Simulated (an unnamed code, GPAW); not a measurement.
## Geometry or basis: what sets the conductance of ethane-1,2-dithiol between two Al chains

Wanted: T(E) of ethane-1,2-dithiol between two Al chains at a relaxed geometry in two programs, beside the unrelaxed structure.

Main program and level: GPAW 26.7.0 and the unnamed code; unnamed-code plane waves; relaxation of the junction with the lead ends held; PAW set soft_1, in the first sound run; inputs show where later runs differ.

### 1. Set-up

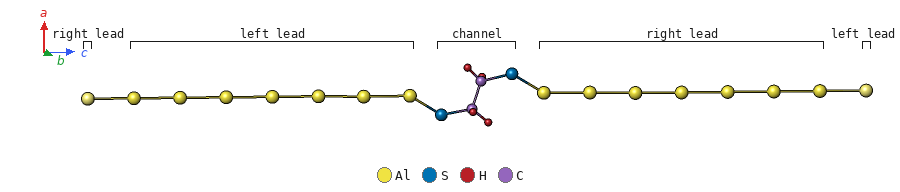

Start, viewed from the side, with the c axis across the page; aluminium yellow, sulfur blue, hydrogen red, carbon purple. Some periodic images of atoms are drawn too.

The cell holds 22 atoms: 14 Al, 2 S, 4 H and 2 C. Its edges and angles: a = 9.359 Å, b = 9.000 Å, c = 38.091 Å, α = 90.0°, β = 90.0°, γ = 90.0°. Regions: left lead, 7 atoms (7 Al); channel, 8 atoms (2 S, 4 H and 2 C); right lead, 7 atoms (7 Al). Vacuum lies along a and b. The structure is stacked along c, and the current runs across the ab planes.

### 2. Relaxation

Transmission follows bond lengths closely, so the atoms between the held lead ends are relaxed first, from a slightly shaken start that lets symmetry break.

input.yaml

```yaml
crystal:
  lattice:
    - [9.3589019158, 0.0, 0.0]
    - [0.0, 9.0, 0.0]
    - [0.0, 0.0, 38.0905692368]
  atoms:
    - { symbol: Al, position: [0.5, 0.5, 0.031503861] }
    - { symbol: Al, position: [0.5, 0.5, 0.0945115831] }
    - { symbol: Al, position: [0.5, 0.5, 0.1575193052] }
    - { symbol: Al, position: [0.5, 0.5, 0.2205270272] }
    - { symbol: Al, position: [0.5, 0.5, 0.2835347493] }
    - { symbol: Al, position: [0.4955199282, 0.495986635, 0.3455168088] }
    - { symbol: Al, position: [0.4980039794, 0.5048242671, 0.4082890042] }
    - { symbol: S, position: [0.3849363931, 0.4136051557, 0.4543894023] }
    - { symbol: H, position: [0.6504899844, 0.5199113714, 0.4864337977] }
    - { symbol: H, position: [0.4137050197, 0.635680025, 0.4896289113] }
    - { symbol: C, position: [0.4219891295, 0.5118596914, 0.4927945047] }
    - { symbol: C, position: [0.5728690134, 0.4840139023, 0.5060029961] }
    - { symbol: H, position: [0.5889950295, 0.3700120852, 0.5115452684] }
    - { symbol: H, position: [0.3452043837, 0.4791101975, 0.5161142414] }
    - { symbol: S, position: [0.6186319472, 0.5876093705, 0.5445792118] }
    - { symbol: Al, position: [0.505891154, 0.4980721637, 0.5913860258] }
    - { symbol: Al, position: [0.5045623105, 0.4922519955, 0.6545215517] }
    - { symbol: Al, position: [0.5, 0.5, 0.7164652507] }
    - { symbol: Al, position: [0.5, 0.5, 0.7794729728] }
    - { symbol: Al, position: [0.5, 0.5, 0.8424806948] }
    - { symbol: Al, position: [0.5, 0.5, 0.9054884169] }
    - { symbol: Al, position: [0.5, 0.5, 0.968496139] }
kpoints:
  mp_grid: { grid: [1, 1, 2] }
hamiltonian:
  xc: pbe
  pseudopotentials: { kind: paw, paw: { folder: soft_1 } }
scf:
  occupations: { method: fermi_dirac, width: 0.1 }
relax:
  f_tol: 0.03
  max_steps: 80
  constraints: [{ sites: [0, 1, 2, 3, 4, 17, 18, 19, 20, 21] }]
```

Command:

```console
$ dft run input.yaml --threads 4 --pin off --max-ram 8192MiB --backend cpu --events-out ev --progress --plain --runs-dir out
```

Numbers of over 12 decimals in the logs are rounded to 6 here.

Log:

```text
Engine: dft, x86_64-unknown-linux-gnu
Pseudopotentials: kind: paw
Pseudopotential: Al, paw, valence charge 3, recommended cutoff 420 eV (normal), soft_1/Al.paw
Pseudopotential: S, paw, valence charge 6, recommended cutoff 420 eV (normal), soft_1/S.paw
Pseudopotential: H, paw, valence charge 1, recommended cutoff 420 eV (normal), soft_1/H.paw
Pseudopotential: C, paw, valence charge 4, recommended cutoff 420 eV (normal), soft_1/C.paw
Functional definition: PBE
  parameter kappa = 0.804
  parameter beta = 0.066725
  exchange = pbe_x(kappa = kappa, mu = beta*pi^2/3)
  correlation = pbe_c(beta = beta)
Crystal: 22 atoms, lattice volume = 3208.373 Å³
Basis set: ecut = 420 eV, 62663 PW (Γ), exchange–correlation on 128×128×512 points (8 copies of the dense FFT grid, shifted against one another)
Bands: 55, of which v1, the nominal top of the filled ones, is band 33 counted from 1 (32 counted from 0)
Symmetry: 1 space group operations
Space group: P1 (ITA 1), of the structure as read, at distance tolerance 1.5e-4 Å
k-points: 2
Non-local potential: Al, projectors of the file, l = 0: 2, l = 1: 2, l = 2: 1
Non-local potential: S, projectors of the file, l = 0: 2, l = 1: 2, l = 2: 1
Non-local potential: H, projectors of the file, l = 0: 2, l = 1: 1
Non-local potential: C, projectors of the file, l = 0: 2, l = 1: 2, l = 2: 1
PAW form: soft (Blöchl's): semilocal exchange-correlation on the pseudo side does not see the compensation charge
PAW one-centre angular grid: Al, 110 points (default); XC on 64 Gauss nodes
PAW one-centre angular grid: S, 110 points (default); XC on 64 Gauss nodes
PAW one-centre angular grid: H, 110 points (default); XC on 64 Gauss nodes
PAW one-centre angular grid: C, 110 points (default); XC on 64 Gauss nodes
Initial density: superposition of atomic densities (neutral atoms: chi_scale 0, normalization atom)
Initial wavefunctions: pseudopotential atomic-orbital guess
Functional: x = pbe(κ = 0.804, μ = 0.219515), c = pbe(β = 0.066725)
SCF iter   1: F=—  HF=-9875.199196 eV  |F-HF|=—  |Δ(HF+E_count)|=         —  Δρ=2.04e-2  dr2=2.03e1  ethr=3.10e-3  ⟨swp⟩=23.5  Hψ=891  notcnv=0
preconditioner: auto → LDOS  [metal: Δε(μ)=0.065 eV  Ē_g=4.926 eV  σ=0.100 eV  W_gap=0.16  n_scr=144 (ndim 8)  ℏωp=4.5 eV  f_vac=0.583  D(μ)=19.62/eV (n_scr^D=68)  β→1.0]
SCF iter   2: F=—  HF=-9870.493293 eV  |F-HF|=—  |Δ(HF+E_count)|=    4.71e0  Δρ=1.10e-2  dr2=5.41e0  ethr=3.10e-3  ⟨swp⟩=7.0  Hψ=387  notcnv=0
SCF iter   3: F=—  HF=-9869.436704 eV  |F-HF|=—  |Δ(HF+E_count)|=    1.06e0  Δρ=2.82e-3  dr2=6.27e-1  ethr=3.10e-3  ⟨swp⟩=4.5  Hψ=344  notcnv=0
SCF iter   4: F=—  HF=-9869.339270 eV  |F-HF|=—  |Δ(HF+E_count)|=   9.74e-2  Δρ=9.03e-4  dr2=1.03e-1  ethr=9.51e-4  ⟨swp⟩=4.0  Hψ=237  notcnv=0  defer=1
SCF iter   5: F=—  HF=-9869.337579 eV  |F-HF|=—  |Δ(HF+E_count)|=   1.69e-3  Δρ=4.87e-4  dr2=3.23e-2  ethr=1.56e-4  ⟨swp⟩=2.0  Hψ=179  notcnv=0
SCF iter   6: F=—  HF=-9869.334682 eV  |F-HF|=—  |Δ(HF+E_count)|=   2.90e-3  Δρ=1.96e-4  dr2=2.87e-3  ethr=4.89e-5  ⟨swp⟩=2.5  Hψ=152  notcnv=0
SCF iter   7: F=—  HF=-9869.334732 eV  |F-HF|=—  |Δ(HF+E_count)|=   5.02e-5  Δρ=8.13e-5  dr2=8.69e-4  ethr=4.34e-6  ⟨swp⟩=2.0  Hψ=167  notcnv=0
SCF iter   8: F=—  HF=-9869.334736 eV  |F-HF|=—  |Δ(HF+E_count)|=   3.58e-6  Δρ=4.50e-5  dr2=1.71e-4  ethr=1.32e-6  ⟨swp⟩=2.5  Hψ=177  notcnv=0
SCF iter   9: F=—  HF=-9869.334731 eV  |F-HF|=—  |Δ(HF+E_count)|=   4.64e-6  Δρ=2.05e-5  dr2=3.99e-5  ethr=2.59e-7  ⟨swp⟩=2.0  Hψ=168  notcnv=0
SCF iter  10: F=-9869.334728 eV  HF=-9869.334729 eV  |F-HF|=1.07e-6  |Δ(HF+E_count)|=   2.65e-6  Δρ=6.13e-6  dr2=2.98e-6  ethr=3.41e-8  ⟨swp⟩=5.0  Hψ=383  notcnv=0
SCF 1 converged in 10 iterations: F = -9869.334728 eV  dr2 = 2.98e-6
  greatest PAW one-centre occupation: 0.856 electrons in one spin orbital (limit 2), on the S atom at site 14 (counted from 0), in its partial waves of l = 0
relax step   1: F+E_penalty+E_count = -9869.33472751 eV  Δ(F+E_penalty+E_count) = +0.000e0 eV  max|allowed force component| = 2.675e0 eV/Å  Δτ_max = 0.0000 Å  (10 SCF iters, dr2 threshold 2.25e-5 eV, accepted)
Initial density: handed on by an earlier stage of this run
Initial wavefunctions: those handed on with the density
iter 1 solved again at ethr=9.69e-4 eV; its pass at ethr=3.10e-3 eV (dr2=6.40e-1 eV) is discarded
SCF iter   1: F=—  HF=-9869.856762 eV  |F-HF|=—  |Δ(HF+E_count)|=         —  Δρ=2.87e-3  dr2=5.98e-1  ethr=9.69e-4  ⟨swp⟩=1.0  Hψ=436  notcnv=0
preconditioner: auto → LDOS  [metal: Δε(μ)=0.154 eV  Ē_g=5.223 eV  σ=0.100 eV  W_gap=0.36  n_scr=144 (ndim 8)  ℏωp=5.0 eV  f_vac=0.621  D(μ)=22.22/eV (n_scr^D=84)  β→1.0]
SCF iter   2: F=—  HF=-9869.807381 eV  |F-HF|=—  |Δ(HF+E_count)|=   4.94e-2  Δρ=1.26e-3  dr2=2.45e-1  ethr=9.06e-4  ⟨swp⟩=2.5  Hψ=215  notcnv=0
SCF iter   3: F=—  HF=-9869.794713 eV  |F-HF|=—  |Δ(HF+E_count)|=   1.27e-2  Δρ=5.04e-4  dr2=2.67e-2  ethr=3.71e-4  ⟨swp⟩=2.0  Hψ=220  notcnv=0
SCF iter   4: F=—  HF=-9869.792862 eV  |F-HF|=—  |Δ(HF+E_count)|=   1.85e-3  Δρ=2.47e-4  dr2=5.07e-3  ethr=4.04e-5  ⟨swp⟩=2.0  Hψ=158  notcnv=0
SCF iter   5: F=—  HF=-9869.792411 eV  |F-HF|=—  |Δ(HF+E_count)|=   4.51e-4  Δρ=9.65e-5  dr2=9.02e-4  ethr=7.67e-6  ⟨swp⟩=2.0  Hψ=145  notcnv=0
SCF iter   6: F=—  HF=-9869.792415 eV  |F-HF|=—  |Δ(HF+E_count)|=   3.95e-6  Δρ=4.08e-5  dr2=2.06e-4  ethr=1.37e-6  ⟨swp⟩=2.0  Hψ=164  notcnv=0
SCF iter   7: F=-9869.792405 eV  HF=-9869.792411 eV  |F-HF|=6.71e-6  |Δ(HF+E_count)|=   4.15e-6  Δρ=1.40e-5  dr2=1.43e-5  ethr=1.52e-7  ⟨swp⟩=3.0  Hψ=426  notcnv=0
SCF 2 converged in 7 iterations: F = -9869.792405 eV  dr2 = 1.43e-5
  greatest PAW one-centre occupation: 0.857 electrons in one spin orbital (limit 2), on the S atom at site 14 (counted from 0), in its partial waves of l = 0
relax step   2: F+E_penalty+E_count = -9869.79240451 eV  Δ(F+E_penalty+E_count) = -4.577e-1 eV  max|allowed force component| = 1.653e0 eV/Å  Δτ_max = 0.1932 Å  (7 SCF iters, dr2 threshold 1.00e-4 eV, accepted)
iter 1 solved again at ethr=7.31e-4 eV; its pass at ethr=3.10e-3 eV (dr2=4.82e-1 eV) is discarded
SCF iter   1: F=—  HF=-9870.140981 eV  |F-HF|=—  |Δ(HF+E_count)|=         —  Δρ=1.67e-3  dr2=4.70e-1  ethr=7.31e-4  ⟨swp⟩=1.0  Hψ=457  notcnv=0
preconditioner: auto → LDOS  [metal: Δε(μ)=0.138 eV  Ē_g=5.187 eV  σ=0.100 eV  W_gap=0.33  n_scr=144 (ndim 8)  ℏωp=5.0 eV  f_vac=0.621  D(μ)=21.16/eV (n_scr^D=84)  β→1.0]
SCF iter   2: F=—  HF=-9870.101546 eV  |F-HF|=—  |Δ(HF+E_count)|=   3.94e-2  Δρ=7.99e-4  dr2=5.54e-2  ethr=7.11e-4  ⟨swp⟩=3.0  Hψ=133  notcnv=0
SCF iter   3: F=—  HF=-9870.099622 eV  |F-HF|=—  |Δ(HF+E_count)|=   1.92e-3  Δρ=4.36e-4  dr2=1.62e-2  ethr=8.39e-5  ⟨swp⟩=2.0  Hψ=219  notcnv=0
[...]
relax step   5: F+E_penalty+E_count = -9870.51240018 eV  Δ(F+E_penalty+E_count) = -1.557e-1 eV  max|allowed force component| = 2.385e-1 eV/Å  Δτ_max = 0.1975 Å  (7 SCF iters, dr2 threshold 1.34e-5 eV, accepted)
relax step   6: F+E_penalty+E_count = -9870.59508184 eV  Δ(F+E_penalty+E_count) = -8.268e-2 eV  max|allowed force component| = 8.904e-2 eV/Å  Δτ_max = 0.1949 Å  (6 SCF iters, dr2 threshold 2.51e-5 eV, accepted)
relax step   7: F+E_penalty+E_count = -9870.64230951 eV  Δ(F+E_penalty+E_count) = -4.723e-2 eV  max|allowed force component| = 6.708e-2 eV/Å  Δτ_max = 0.2000 Å  (8 SCF iters, dr2 threshold 1.11e-6 eV, accepted)
relax step   8: F+E_penalty+E_count = -9870.67861086 eV  Δ(F+E_penalty+E_count) = -3.630e-2 eV  max|allowed force component| = 1.368e-1 eV/Å  Δτ_max = 0.1947 Å  (10 SCF iters, accepted)
relax step   9: F+E_penalty+E_count = -9870.69159595 eV  Δ(F+E_penalty+E_count) = -1.299e-2 eV  max|allowed force component| = 2.857e-1 eV/Å  Δτ_max = 0.1968 Å  (7 SCF iters, dr2 threshold 1.06e-5 eV, accepted)
relax step  10: F+E_penalty+E_count = -9870.71382600 eV  Δ(F+E_penalty+E_count) = -2.223e-2 eV  max|allowed force component| = 1.691e-1 eV/Å  Δτ_max = 0.0772 Å  (5 SCF iters, dr2 threshold 8.16e-5 eV, accepted)
relax step  11: F+E_penalty+E_count = -9870.73120538 eV  Δ(F+E_penalty+E_count) = -1.738e-2 eV  max|allowed force component| = 7.689e-2 eV/Å  Δτ_max = 0.1218 Å  (7 SCF iters, dr2 threshold 1.00e-5 eV, accepted)
relax step  12: F+E_penalty+E_count = -9870.74050576 eV  Δ(F+E_penalty+E_count) = -9.300e-3 eV  max|allowed force component| = 2.052e-1 eV/Å  Δτ_max = 0.1953 Å  (8 SCF iters, dr2 threshold 1.22e-6 eV, accepted)
relax step  13: F+E_penalty+E_count = -9870.74699397 eV  Δ(F+E_penalty+E_count) = -6.488e-3 eV  max|allowed force component| = 1.203e-1 eV/Å  Δτ_max = 0.0680 Å  (6 SCF iters, dr2 threshold 8.71e-6 eV, accepted)
relax step  14: F+E_penalty+E_count = -9870.75218312 eV  Δ(F+E_penalty+E_count) = -5.189e-3 eV  max|allowed force component| = 4.953e-2 eV/Å  Δτ_max = 0.1046 Å  (7 SCF iters, dr2 threshold 4.97e-6 eV, accepted)
relax step  15: F+E_penalty+E_count = -9870.75433083 eV  Δ(F+E_penalty+E_count) = -2.148e-3 eV  max|allowed force component| = 1.197e-1 eV/Å  Δτ_max = 0.1475 Å  (9 SCF iters, accepted)
relax step  16: F+E_penalty+E_count = -9870.75612001 eV  Δ(F+E_penalty+E_count) = -1.789e-3 eV  max|allowed force component| = 7.633e-2 eV/Å  Δτ_max = 0.0409 Å  (6 SCF iters, dr2 threshold 2.43e-6 eV, accepted)
relax step  17: F+E_penalty+E_count = -9870.75692880 eV  Δ(F+E_penalty+E_count) = -8.088e-4 eV  max|allowed force component| = 3.567e-2 eV/Å  Δτ_max = 0.0257 Å  (6 SCF iters, dr2 threshold 2.37e-6 eV, accepted)
relax step  18: F+E_penalty+E_count = -9870.75763599 eV  Δ(F+E_penalty+E_count) = -7.072e-4 eV  max|allowed force component| = 1.793e-2 eV/Å  Δτ_max = 0.0612 Å  (8 SCF iters, accepted)
relax step  19: F+E_penalty+E_count = -9870.75788792 eV  Δ(F+E_penalty+E_count) = -2.519e-4 eV  max|allowed force component| = 5.389e-2 eV/Å  Δτ_max = 0.0728 Å  (8 SCF iters, accepted)
SCF iter   1: F=—  HF=-9870.758166 eV  |F-HF|=—  |Δ(HF+E_count)|=         —  Δρ=8.11e-5  dr2=2.05e-4  ethr=1.34e-6  ⟨swp⟩=3.0  Hψ=212  notcnv=0
preconditioner: auto → LDOS  [metal: Δε(μ)=0.125 eV  Ē_g=5.121 eV  σ=0.100 eV  W_gap=0.30  n_scr=144 (ndim 8)  ℏωp=5.0 eV  f_vac=0.622  D(μ)=18.73/eV (n_scr^D=68)  β→1.0]
SCF iter   2: F=—  HF=-9870.758220 eV  |F-HF|=—  |Δ(HF+E_count)|=   5.40e-5  Δρ=7.55e-5  dr2=3.19e-4  ethr=3.10e-7  ⟨swp⟩=3.0  Hψ=203  notcnv=0
SCF iter   3: F=—  HF=-9870.758136 eV  |F-HF|=—  |Δ(HF+E_count)|=   8.37e-5  Δρ=6.52e-6  dr2=1.21e-6  ethr=3.10e-7  ⟨swp⟩=2.0  Hψ=156  notcnv=0
SCF iter   4: F=—  HF=-9870.758118 eV  |F-HF|=—  |Δ(HF+E_count)|=   1.87e-5  Δρ=2.49e-6  dr2=4.23e-7  ethr=1.52e-10  ⟨swp⟩=7.0  Hψ=476  notcnv=0
SCF iter   5: F=-9870.758118 eV  HF=-9870.758118 eV  |F-HF|=1.90e-8  |Δ(HF+E_count)|=   7.22e-8  Δρ=8.92e-7  dr2=6.29e-8  ethr=1.52e-10  ⟨swp⟩=4.0  Hψ=464  notcnv=0
SCF 20 converged in 5 iterations: F = -9870.758118 eV  dr2 = 6.29e-8
relax step  20: F+E_penalty+E_count = -9870.75811756 eV  Δ(F+E_penalty+E_count) = -2.296e-4 eV  max|allowed force component| = 1.696e-2 eV/Å  Δτ_max = 0.0033 Å  (5 SCF iters, accepted)
SCF converged after 5 iterations
Free energy (F): -9870.758118 eV
Harris-Foulkes:  -9870.758118 eV  (|F-HF|=1.90e-8)
Internal energy: -9870.144699 eV  (E = F + TS)
E sigma→0 (E₀):  -9870.451408 eV
Entropy (-TS):   -0.613418 eV (-27.883 meV/atom)
Fermi energy:    -2.957860 eV
--- Per-component energies (eV) ---
  E_band       = -504.071818
  E_kinetic    = 703.930268
  E_local      = -5435.966015  (includes V_loc(G=0)·N_el)
  E_nonlocal   = 270.722827
  E_hartree    = 2361.517704
  E_xc         = -792.952723
  E_vxc        = -677.323995  (∫ρ·V_xc dr)
  E_paw        = -7992.467858  (= ΣΔE_a)
  E_vpaw       = -88.464807  (= ΣTr[D̂ρ^β])
  E_aug_tail   = -0.004374  (compensation charges beyond the density's cutoff)
  E_ewald      = 1015.075471
  E_smearing   = -0.613418  (= −TS)
  E_closure    = -0.000000  (closes the sum)
  Σ components = -9870.758118   (vs F -9870.758118, Δ=0.00e0)
--- Forces (eV/Å), atoms counted from 1 ---
  atom   1  Al     0.00018855     0.00057939    -0.02519560
  atom   2  Al    -0.00366585    -0.03673314    -0.04494611
  atom   3  Al     0.00857697     0.09037139    -0.05606538
  atom   4  Al    -0.00740988    -0.08180150    -0.31885392
  atom   5  Al     0.00125682     0.02112345     0.81041124
  atom   6  Al     0.00026815     0.00258103    -0.00150156
  atom   7  Al    -0.00049027    -0.00153455    -0.00268825
  atom   8  S      0.00113773     0.00735000     0.00906039
  atom   9  H     -0.01695551     0.00278846     0.00197649
  atom  10  H     -0.00539349    -0.00965473     0.00999942
  atom  11  C     -0.00162705    -0.00563714    -0.00003918
  atom  12  C      0.00160616    -0.00210106    -0.00438529
  atom  13  H      0.00566470     0.01169488    -0.00920354
  atom  14  H      0.01690540    -0.00228418    -0.00118551
  atom  15  S     -0.00154349    -0.00029315    -0.00485638
  atom  16  Al     0.00053605    -0.00206100     0.00195182
  atom  17  Al    -0.00004262    -0.00026024     0.00189540
  atom  18  Al    -0.00138261    -0.02221431    -0.81068281
  atom  19  Al     0.00775633     0.08229152     0.31854426
  atom  20  Al    -0.00891243    -0.09024855     0.05582924
  atom  21  Al     0.00382949     0.03651629     0.04479010
  atom  22  Al    -0.00023124    -0.00049175     0.02512505
  max |Σ_I F_I| component: 7.19e-5 eV/Å
--- Relaxed structure (20 steps of the walk, 20 accepted, 0 SCFs on fresh bases) ---
  F+E_penalty+E_count = -9870.75811756 eV   max|allowed force component| = 1.696e-2 eV/Å
  atoms:
    - { symbol: Al, position: [0.5, 0.5, 0.031503861] }
    - { symbol: Al, position: [0.5, 0.5, 0.094512] }
    - { symbol: Al, position: [0.5, 0.5, 0.1575193052] }
    - { symbol: Al, position: [0.5, 0.5, 0.220527] }
    - { symbol: Al, position: [0.5, 0.5, 0.2835347493] }
    - { symbol: Al, position: [0.484433, 0.336557, 0.338210] }
    - { symbol: Al, position: [0.489861, 0.476553, 0.398060] }
    - { symbol: S, position: [0.458238, 0.374176, 0.450727] }
    - { symbol: H, position: [0.650100, 0.443349, 0.510399] }
    - { symbol: H, position: [0.515488, 0.624771, 0.472476] }
    - { symbol: C, position: [0.462031, 0.526762, 0.483502] }
    - { symbol: C, position: [0.539171, 0.473226, 0.516449] }
    - { symbol: H, position: [0.485712, 0.375192, 0.527466] }
    - { symbol: H, position: [0.351079, 0.556584, 0.489537] }
    - { symbol: S, position: [0.543118, 0.625737, 0.549220] }
    - { symbol: Al, position: [0.510607, 0.523599, 0.601881] }
    - { symbol: Al, position: [0.516161, 0.663241, 0.661771] }
    - { symbol: Al, position: [0.5, 0.5, 0.7164652507] }
    - { symbol: Al, position: [0.5, 0.5, 0.7794729728] }
    - { symbol: Al, position: [0.5, 0.5, 0.8424806948] }
    - { symbol: Al, position: [0.5, 0.5, 0.905488] }
    - { symbol: Al, position: [0.5, 0.5, 0.968496] }
```

It took 99 s on 4 threads of Intel Xeon Platinum 8488C (Sapphire Rapids), shared host; peak memory 2.8 GiB; 6.1 min of CPU time.

The steps of the relaxation:

```
step  energy less that of the first step (eV)  largest force component (eV/Å)
   1                                   0.0000                          2.6746
   2                                  -0.4577                          1.6528
   3                                  -0.7630                          0.5331
   4                                  -1.0220                          0.3588
   5                                  -1.1777                          0.2385
   6                                  -1.2604                          0.0890
   7                                  -1.3076                          0.0671
   8                                  -1.3439                          0.1368
   9                                  -1.3569                          0.2857
  10                                  -1.3791                          0.1691
  11                                  -1.3965                          0.0769
  12                                  -1.4058                          0.2052
  13                                  -1.4123                          0.1203
  14                                  -1.4175                          0.0495
  15                                  -1.4196                          0.1197
  16                                  -1.4214                          0.0763
  17                                  -1.4222                          0.0357
  18                                  -1.4229                          0.0179
  19                                  -1.4232                          0.0539
  20                                  -1.4234                          0.0170
```

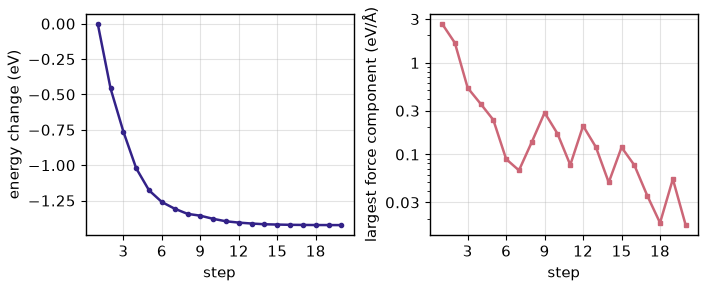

Energy and largest force along the relaxation.

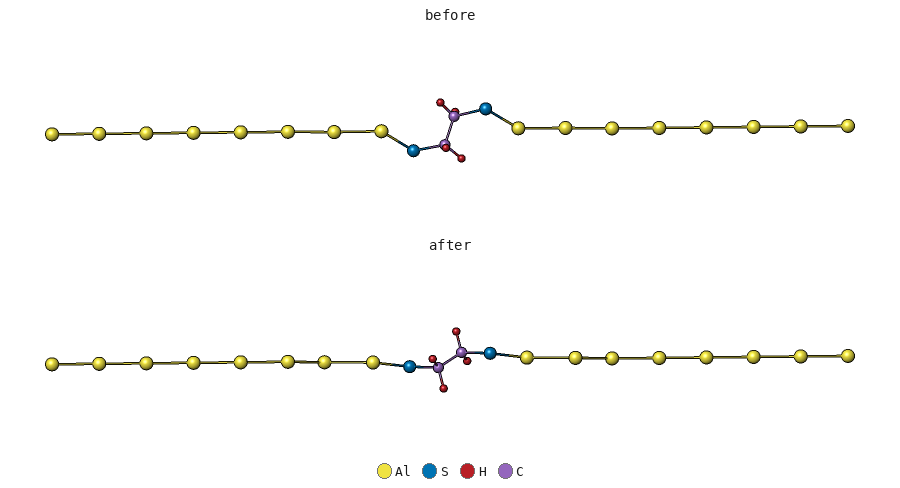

Before and after, at one scale.

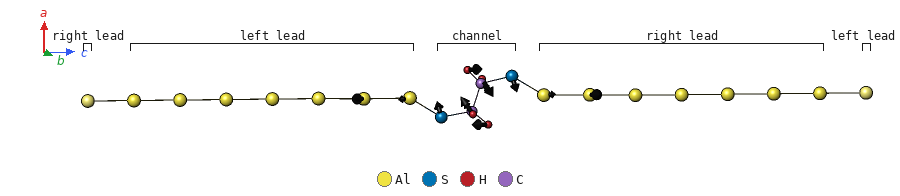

Displacements in the relaxation, scaled; the longest in the cell stands for 1.57 Å. Some periodic images of atoms are drawn too.

The atoms that moved most (Å):

```
atom      dx      dy      dz  length
Al17   0.109   1.539   0.276   1.567
 Al6  -0.104  -1.435  -0.278   1.465
 H14   0.055   0.697  -1.012   1.230
 H10   0.953  -0.098  -0.653   1.159
  H9  -0.004  -0.689   0.913   1.144
 H13  -0.967   0.047   0.606   1.142
 S15  -0.707   0.343   0.177   0.805
  S8   0.686  -0.355  -0.139   0.785
```

Numbers from this step:

```
free energy         : -9870.7581 eV
smearing term TS    : 0.6134 eV
symmetry operations : 1
```

The relaxation lowered the energy of the cell by 1.42 eV.

(Part 1 of 4 ends here.)

[Logs are printed without paths, hosts, clocks, repeated set-up lines and the standing remarks that a program may print on its own settings, such as how far it seeks lower states.]

[Hosts, paths, dates, database ids (printed as entryN), source tags and the programs' standing remarks are cut or masked in the printed files.]
